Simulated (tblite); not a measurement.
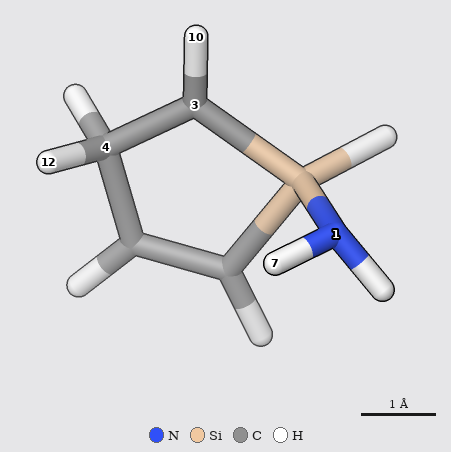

C$_{4}$H$_{8}$NSi (multiplicity 2), before the relaxation. The picture is a stick view, seen at a tilt.

Method: tblite 0.8.0, GFN2-xTB geometry optimisation, gas phase.

```xyz
14

N     2.2839    0.1108    0.3688
Si    0.9862   -0.0127   -0.7236
C    -0.2188    1.2932   -0.3590
C    -1.4957    0.7266    0.1926
C    -1.3512   -0.7869    0.3046
C    -0.1891   -1.3134   -0.1206
H     1.9012    0.1917    1.3080
H     2.8282   -0.7373    0.3577
H     1.4298   -0.1637   -2.1137
H    -0.0461    2.3407   -0.5441
H    -2.3439    0.9679   -0.4494
H    -1.6902    1.1342    1.1967
H    -2.1696   -1.3892    0.6883
H     0.0746   -2.3624   -0.1284
```

> Where does the relaxation end?

The largest move after the best rigid fit is that of H8, 0.51 Å. Largest moves by element: H 0.51 Å, N 0.17 Å, Si 0.16 Å, C 0.14 Å. Some distances before and after: Si2–C3 1.814 → 1.852 Å, Si2–C6 1.854 → 1.890 Å, N1–Si2 1.701 → 1.730 Å, C4–C5 1.525 → 1.501 Å. Bond angles that change, for instance: N1–Si2–C6 109.0° → 121.2°, Si2–N1–H7 108.2° → 118.9°, N1–Si2–H9 112.7° → 104.0°. The energy falls by 32.5 kJ/mol in 74 geometry steps. Cost: 0.24 s on 1 thread of AMD EPYC 9R45 96-Core Processor, with other jobs on the host.

Step by step:

```tsv
step	E − E(0), kJ/mol
0	0.00
1	-6.05
2	-8.92
3	-13.05
4	-18.15
5	-20.48
6	-21.97
7	-22.68
8	-23.49
9	-24.38
10	-25.16
13	-27.09
17	-28.85
20	-29.48
23	-30.03
27	-30.80
30	-31.33
34	-31.65
37	-31.80
40	-31.96
44	-32.10
47	-32.17
50	-32.25
54	-32.33
57	-32.39
61	-32.42
64	-32.43
67	-32.46
71	-32.49
74	-32.49
```

Final geometry:

```xyz
14

N     2.4474    0.1094    0.3202
Si    0.9871   -0.0920   -0.5858
C    -0.2370    1.2520   -0.2300
C    -1.5576    0.7048    0.1503
C    -1.4690   -0.7911    0.2341
C    -0.3134   -1.3652   -0.0780
H     2.3859    0.2788    1.3118
H     3.2206   -0.5053    0.1265
H     1.4472   -0.2623   -1.9701
H    -0.1340    2.3181   -0.3380
H    -2.3274    0.9956   -0.5798
H    -1.8995    1.1225    1.1082
H    -2.3561   -1.3285    0.5459
H    -0.1949   -2.4371   -0.0374
```

After the run, drawn alike:

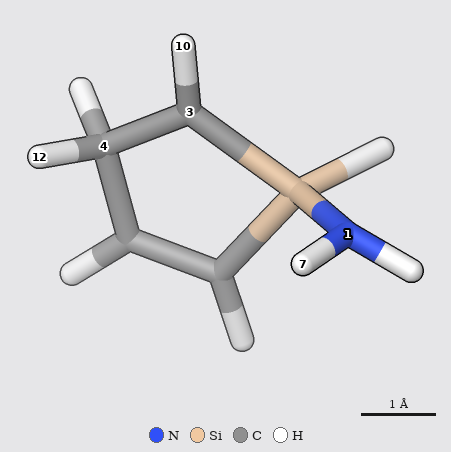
